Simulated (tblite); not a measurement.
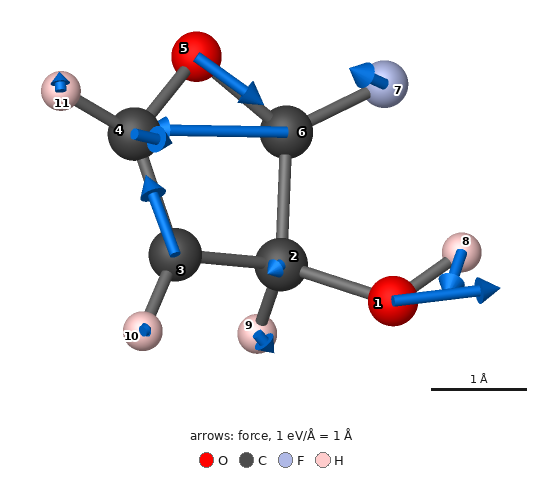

Starting geometry of C$_{4}$H$_{4}$FO$_{2}$ (multiplicity 2) with the computed forces as blue arrows. Style: ball-and-stick. Shown at a tilt.

The calculation used GFN2-xTB geometry optimisation, gas phase (tblite). 

Q: Is this structure relaxed? If not, where do the atoms go?

A: It isn't relaxed: the largest force vector, on C6, is 1.61 eV/Å. The final displacements follow the starting forces only in part (cosine between the two patterns 0.35). The largest move after the best rigid fit is that of H8, 0.31 Å. By element the largest moves are H 0.31 Å, F 0.20 Å, O 0.12 Å, C 0.12 Å. Near-neighbour distances that change, for instance: O5–C6 1.390 → 1.355 Å, C4–O5 1.379 → 1.359 Å, O1–C2 1.405 → 1.421 Å, O1–H8 0.978 → 0.964 Å. Bond angles that change, for instance: O5–C6–F7 123.0° → 115.3°, C3–C2–C6 101.7° → 98.4°, C2–O1–H8 106.0° → 109.2°. Among other motions, torsion angles change about O1–C2 by about 25°. The energy falls by 0.187 eV in 49 geometry steps.

Timing: the GFN2-xTB geometry optimisation behind this (11 atoms in its input) took 0.16 s on one thread of Arm Neoverse V2, with a peak memory of 0.18 GiB. The host was shared, so the time is rough.
